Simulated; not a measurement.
## Electronic structure of CH$_{3}$FO$_{2}$Si (SMILES O[SiH]1OC1F) in real space

Input

```
crystal:
  periodic: [false, false, false]
  atoms:
    - {symbol: O, position_ang: [-0.379000, 1.383848, 1.230901]}
    - {symbol: Si, position_ang: [0.574796, 0.391766, 0.373581]}
    - {symbol: O, position_ang: [0.286630, -1.243597, 0.371881]}
    - {symbol: C, position_ang: [-0.058542, -0.705150, -0.918990]}
    - {symbol: F, position_ang: [-1.409066, -0.750952, -1.137623]}
    - {symbol: H, position_ang: [-1.326649, 1.230274, 1.200122]}
    - {symbol: H, position_ang: [1.958141, 0.846546, 0.564729]}
    - {symbol: H, position_ang: [0.445791, -1.209836, -1.740602]}
basis:
  gaussian: {orbitals: def2-TZVPP}
hamiltonian: {xc: pbe0, dispersion: d4}
output: {orbitals: {seedname: orbitals}}
```

Command:

```sh
dft run in.yaml --threads 2 --pin off --events-out ev --progress --plain --max-ram 4352MiB
```

Geometry: PBE0-D4/def2-TZVP.

Theory: RKS PBE0-D4/def2-TZVPP.

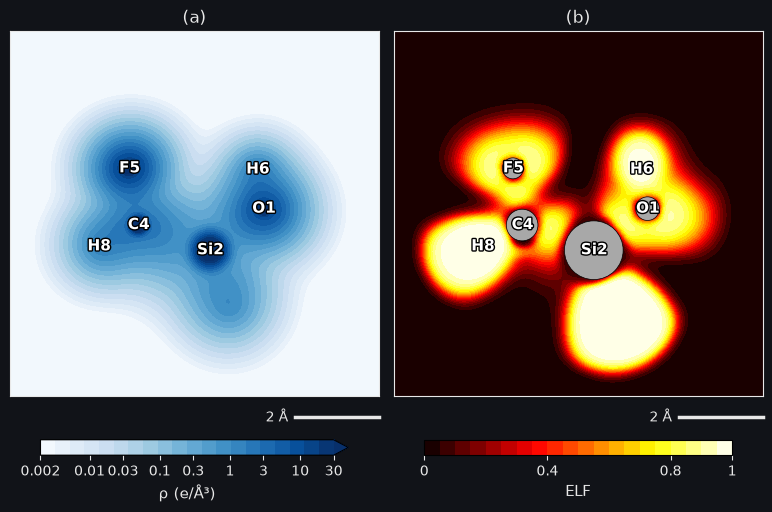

Figure 1. (a) total electron density; (b) electron localisation function on the plane of atoms Si2, C4 and F5. Grey discs cover the atomic cores in the ELF map.

Question: Interpret the plot.

Answer: Atoms in the plane: O, Si, C, F and H.
C–F (1.37 Å): the density is about 2.1 e/Å³ at the midpoint, with its minimum of 1.7 e/Å³ about 0.5 Å from C; the ELF peaks at about 0.85 between the atoms: a shared but strongly polarised pair.
Si–O (1.62 Å): the density is about 1.2 e/Å³ at the midpoint; the ELF peaks at about 0.85 between the atoms; a polar covalent bond.
C–Si (1.81 Å): ρ is about 0.95 e/Å³ halfway; the ELF peaks at about 0.85 between the atoms; localised, covalent bonding.
O–H (0.96 Å): the density is about 3.8 e/Å³ at the midpoint; the ELF climbs to about 1 towards the hydrogen, as it does in any bond to H (an ordinary covalent bond to hydrogen).
C–H (1.09 Å): the density is about 2.1 e/Å³ at the midpoint; the ELF climbs to about 1 towards the hydrogen: an ordinary covalent bond to hydrogen.
The ELF also peaks beside O1 and F5, away from the bonds: lone-pair regions.

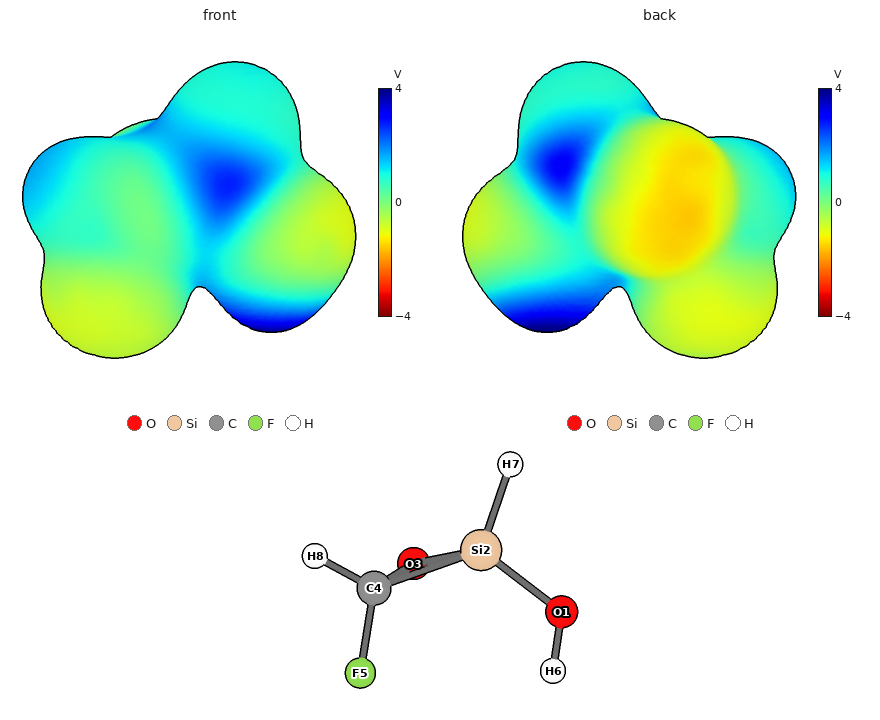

Figure 2. The electrostatic potential painted on the density surface at 0.004 e/bohr³, seen from the front and from behind; the colour scale runs from red (negative) to blue (positive). The bare structure is drawn below in the same view.

Question: Describe the electrostatic potential map.

Answer: The most negative region (about −1.5 V) lies over O3, the most positive (about +3.9 V) over H6. O3 is a likely acceptor of a hydrogen bond.

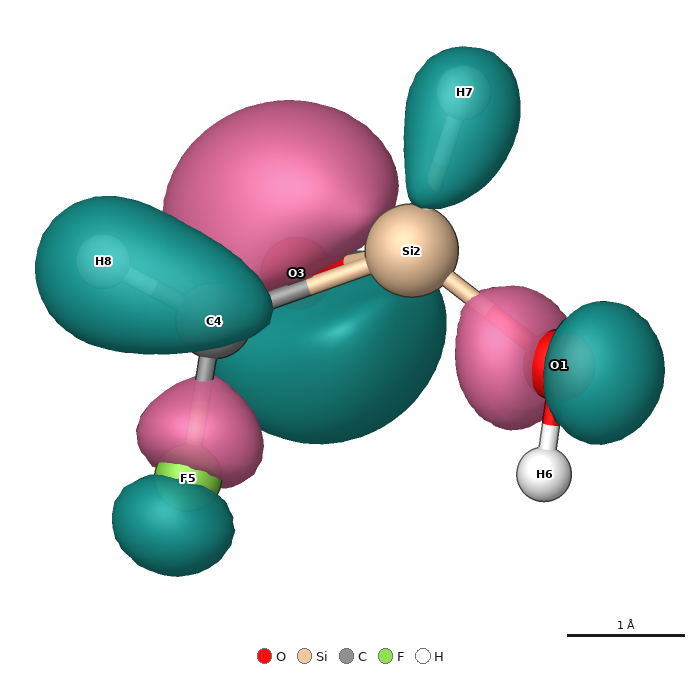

Figure 3. The HOMO−1 at ±0.1 Å⁻³ᐟ² (teal and pink are the two phases), seen across its widest extent.

Question: Where does this orbital lie, and at what energy?

Answer: It lies mainly on O3 (about 65 %), C4 (about 10 %), O1 (about 5 %) and F5 (about 5 %). Its energy is −9.41 eV.

Run time: the PBE0-D4/def2-TZVPP single point behind this (8 atoms in its input) took 3.2 s of wall time on 2 threads of Arm Neoverse V1. The host was shared with other jobs. The program was a development build.
